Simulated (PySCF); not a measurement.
```xyz
13

Si    0.0022   -0.0030    0.0017
N    -0.0019   -0.0100    1.9468
H    -0.3083    0.9016    2.2861
H     0.9455   -0.1926    2.2777
H    -0.6306   -0.7351    2.2903
N     0.0061    0.0024   -1.9436
H     0.6745    0.6899   -2.2896
H    -0.9294    0.2346   -2.2768
H     0.2627   -0.9263   -2.2777
F     1.6780   -0.0024   -0.0011
F    -1.6731   -0.0044    0.0052
F     0.0011    1.6723    0.0018
F     0.0039   -1.6790    0.0013
```

Geometry: PBE0-D3(BJ)/def2-SVP.

Method: PBE0/pcSseg-1, SCF density, gas phase, non-relativistic (PySCF 2.14.0).

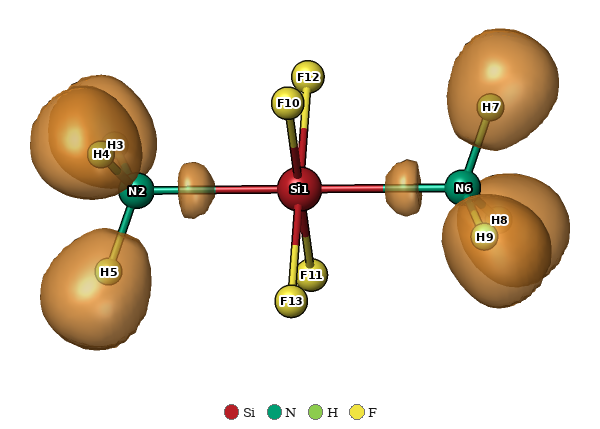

F4H6N2Si. Isosurface of the electron localisation function at 0.9 (orange), seen across its widest extent. Only the valence region is drawn (cores and ρ < 0.01 e/Å³ removed).

### Where are the electrons localised?

The surface consists of two regions between bonded N–Si atoms (shared pairs) and six regions around hydrogen nuclei.

Values along some short contacts:
Si–F (1.68 Å): the ELF peaks at about 0.85 in the valence shell of F, 0.5 Å from its nucleus, and is about 0.50 at the midpoint. Si–N (1.95 Å): the ELF peaks at about 0.95 between the atoms (a polar covalent bond).

Run time: the PBE0/pcSseg-1 NMR shielding run behind this (13 atoms in its input) needed 22 s of wall time on one thread of Arm Neoverse V1, with a peak memory of 0.89 GiB. The host was shared, so the time is rough.
